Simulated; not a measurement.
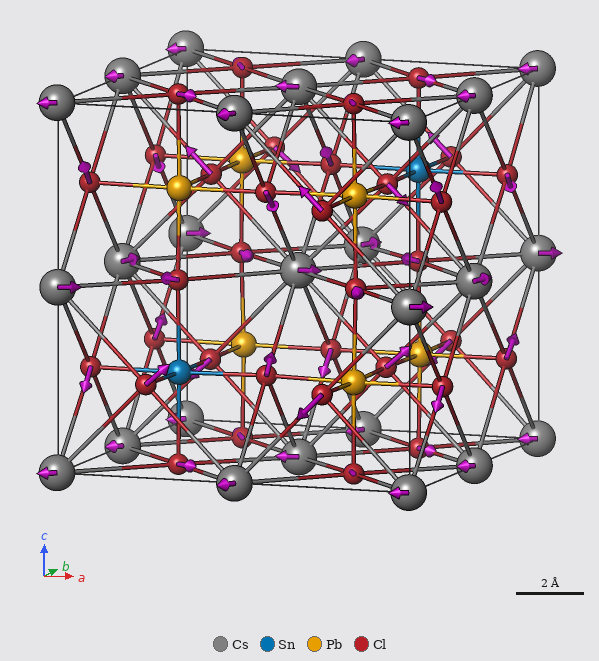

This is a relaxation of a defect cell of composition Cs8Sn2Pb6Cl24. The starting structure is drawn; purple arrows show the displacements, 2 times their true length.

Style: ball-and-stick. Shown: the cell of the calculation, slightly off an axis.

Theory: DFT, PBEsol, PAW, plane waves.

Input file:
```yaml
crystal:
  lattice:
    - [11.234338, 0.000000, 0.000000]
    - [0.000000, 11.234338, 0.000000]
    - [0.000000, 0.000000, 11.234338]
  atoms:
    - { symbol: Cs, position: [0.996776, 0.998973, 0.000506] }
    - { symbol: Cs, position: [0.998907, 0.999395, 0.501814] }
    - { symbol: Cs, position: [0.001275, 0.497207, 0.000796] }
    - { symbol: Cs, position: [0.000001, 0.497116, 0.499335] }
    - { symbol: Cs, position: [0.500208, 0.002395, 0.998494] }
    - { symbol: Cs, position: [0.498613, 0.996403, 0.497887] }
    - { symbol: Cs, position: [0.501526, 0.498755, 0.997524] }
    - { symbol: Cs, position: [0.499138, 0.499479, 0.501548] }
    - { symbol: Sn, position: [0.252321, 0.250233, 0.249298] }
    - { symbol: Sn, position: [0.750455, 0.746881, 0.749489] }
    - { symbol: Pb, position: [0.252066, 0.252324, 0.746303] }
    - { symbol: Pb, position: [0.252814, 0.750494, 0.251301] }
    - { symbol: Pb, position: [0.248833, 0.748036, 0.748662] }
    - { symbol: Pb, position: [0.747880, 0.252592, 0.248379] }
    - { symbol: Pb, position: [0.750896, 0.253199, 0.752516] }
    - { symbol: Pb, position: [0.753038, 0.751618, 0.251415] }
    - { symbol: Cl, position: [0.249406, 0.251440, 0.000587] }
    - { symbol: Cl, position: [0.248619, 0.250013, 0.498476] }
    - { symbol: Cl, position: [0.249209, 0.749093, 0.999450] }
    - { symbol: Cl, position: [0.246343, 0.748064, 0.500031] }
    - { symbol: Cl, position: [0.748228, 0.250488, 0.001251] }
    - { symbol: Cl, position: [0.753203, 0.253008, 0.501357] }
    - { symbol: Cl, position: [0.750970, 0.747164, 0.998386] }
    - { symbol: Cl, position: [0.748535, 0.750445, 0.503059] }
    - { symbol: Cl, position: [0.001848, 0.247918, 0.250783] }
    - { symbol: Cl, position: [0.998383, 0.249198, 0.749204] }
    - { symbol: Cl, position: [0.998945, 0.750536, 0.253007] }
    - { symbol: Cl, position: [0.000585, 0.753263, 0.749044] }
    - { symbol: Cl, position: [0.499879, 0.251440, 0.253595] }
    - { symbol: Cl, position: [0.498826, 0.249506, 0.749137] }
    - { symbol: Cl, position: [0.500663, 0.750338, 0.251018] }
    - { symbol: Cl, position: [0.500448, 0.751382, 0.751007] }
    - { symbol: Cl, position: [0.247803, 0.003757, 0.251725] }
    - { symbol: Cl, position: [0.249483, 0.996037, 0.748330] }
    - { symbol: Cl, position: [0.249117, 0.501445, 0.247777] }
    - { symbol: Cl, position: [0.251475, 0.500490, 0.748069] }
    - { symbol: Cl, position: [0.750463, 0.999352, 0.251785] }
    - { symbol: Cl, position: [0.750751, 0.999267, 0.748365] }
    - { symbol: Cl, position: [0.749435, 0.498566, 0.252949] }
    - { symbol: Cl, position: [0.752348, 0.501127, 0.747896] }
  symmetry: { detect: false }
kpoints:
  mp_grid: { grid: [1, 1, 1], shift: [0.25, 0.25, 0.25] }
hamiltonian:
  xc: pbesol
scf:
  occupations: { method: fermi_dirac, width: 0.01 }
relax:
  f_tol: 0.03
  max_steps: 80
  escape_saddle: false
  adjacent_minimum: "off"
output:
  forces: true
  eigenvalues: true
  populations: true
```

Run as
```bash
dft run in.yaml --threads 7 --pin off --max-ram 13300MiB --runs-dir r --events-out ev --progress --plain
```

Atoms of which element are displaced furthest, and by how much?

Chlorine: up to 0.59 Å, against 0.38 Å for caesium.

What happened in the run?

The largest move is that of Cl36, 0.59 Å along [−1 0 1]. Largest moves by element: Cl 0.59 Å, Cs 0.38 Å, Pb 0.06 Å, Sn 0.04 Å. The cell doesn't change. Some distances before and after: Cs8–Cl36 3.926 → 4.766 Å, Cs2–Cl37 3.960 → 4.771 Å, Cs6–Cl31 3.916 → 4.723 Å, Cs2–Cl38 3.930 → 4.702 Å. Bond angles that change, for instance: Pb11–Cl36–Pb13 179.5° → 157.3°, Pb12–Cl31–Pb16 179.6° → 157.7°, Pb12–Cl27–Pb16 179.2° → 157.8°. The energy falls by 0.439 eV per cell of the calculation in 13 geometry steps. The largest force component goes from 0.26 to 0.016 eV/Å. Cost: 2.2 min on 7 threads of Arm Neoverse-V2, peak memory 2.2 GiB.
